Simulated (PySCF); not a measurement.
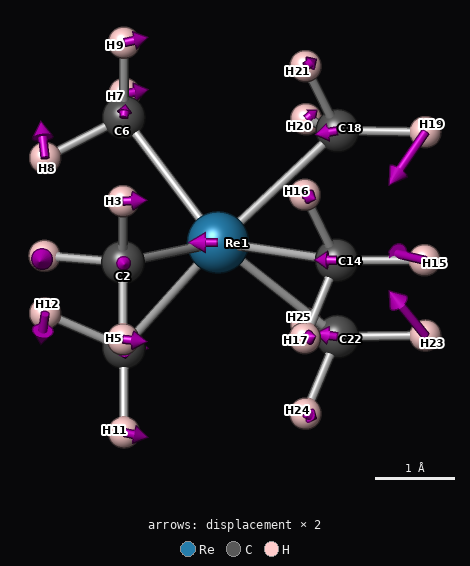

A relaxation of C₆H₁₈Re (charge +1). The starting structure is drawn; purple arrows show the displacements, magnified 2 times. The two geometries are superimposed by the best rigid fit.

Style: ball-and-stick. Shown at a tilt.

The start is a saddle point found before, displaced along its imaginary mode.

Level of theory: RKS PBE, Re def2-SVP with ECP60, C def2-SVP, H def2-SVP; non-relativistic Hamiltonian with scalar-relativistic core potentials; density fitting in PySCF. (symmetry kept (C3v))

Which element moves most?

Hydrogen: up to 0.44 Å, against 0.20 Å for rhenium.

What did the optimiser do to the structure, and how much energy did it gain?

The largest moves after the best rigid fit, 0.44 Å, are those of H atoms. Largest moves by element: H 0.44 Å, Re 0.20 Å, C 0.15 Å. Near-neighbour distances that change, for instance: C–H 1.152 → 1.117 Å, C–Re 2.105 → 2.074 Å, C–H 1.127 → 1.101 Å, C–Re 2.170 → 2.183 Å. Among the angles between lasting bonds that change: Re–C–H 133.8° → 116.9°, Re–C–H 94.3° → 105.2°, C–Re–C 90.2° → 98.5°. After 8 geometry steps the energy has fallen by 111.8 kJ/mol. Largest force component: 0.96 eV/Å at the start, 0.02 eV/Å at the end.

Cost: the PySCF run behind this (25 atoms in its input) took 1.9 min of wall time on 4 threads of Arm Neoverse V2. The host was shared, so the time is rough.
